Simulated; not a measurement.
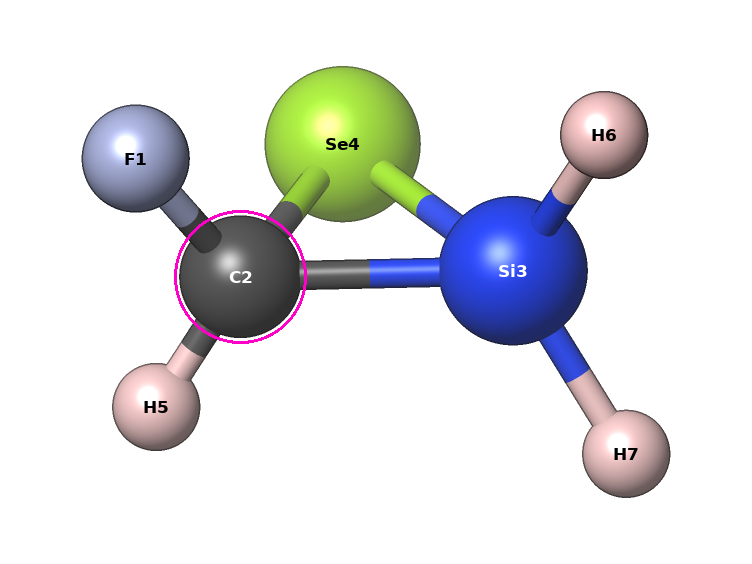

Depth is shown by fading: the farther an atom, the more it takes the colour of the background. Circles mark the stereogenic atoms. The geometry was computed by an optimisation with PBE0-D4/def2-TZVP.

Q: Assign CIP descriptors.

A: C2: R (priorities Se4 > Si3 > F1 > H5).

Time and hardware: the PBE0-D4/def2-TZVP relaxation behind this (7 atoms in its input) needed 25 s on 2 threads of AMD EPYC 7B13. The host was shared with other jobs. The program was a development build.
